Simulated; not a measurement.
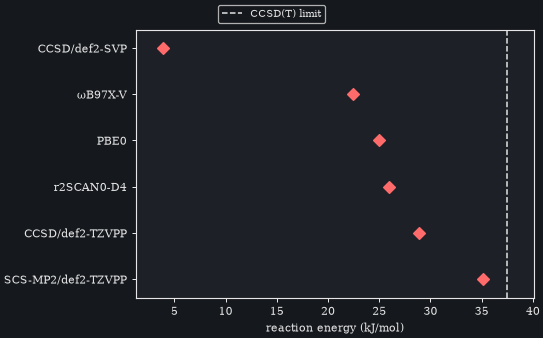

Electronic reaction energy of C₂H₂BrF₃ (FC(F)(F)CBr) + HF (F) → C₂H₂F₄ (FCC(F)(F)F) + HBr (Br) (SMILES in brackets) at several levels (functionals in def2-TZVPP unless a basis is named), isolated molecules at PBE0-D4 triple-zeta geometries, minima by their frequencies, no zero-point or thermal terms. The line is frozen-core CCSD(T) at the basis limit (MP2 extrapolated from triple and quadruple zeta, plus CCSD(T) less MP2 in a smaller set). No dispersion term is added to PBE0. The distance of CCSD/def2-SVP, CCSD/def2-TZVPP and SCS-MP2/def2-TZVPP to the limit includes basis error. The limit lies 5.2 kJ/mol from CCSD(T)/def2-TZVPP, so the line itself is uncertain by a part of that.

> What range do the values span, the line included?

From 3.9 kJ/mol (CCSD/def2-SVP) to 37.5 kJ/mol (CCSD(T) limit).

> What do zero-point energy and temperature add?

Zero-point change −3.0 kJ/mol; at 298.15 K and 1 bar the CCSD(T) limit plus thermal terms gives an enthalpy of reaction of 33.5 and a free energy of 32.3 kJ/mol (harmonic PBE0-D4 modes, ideal gas).

Caveats: no scalar relativity up to krypton; outer-core shells are correlated without core-valence functions, which makes the correlated values less sure.
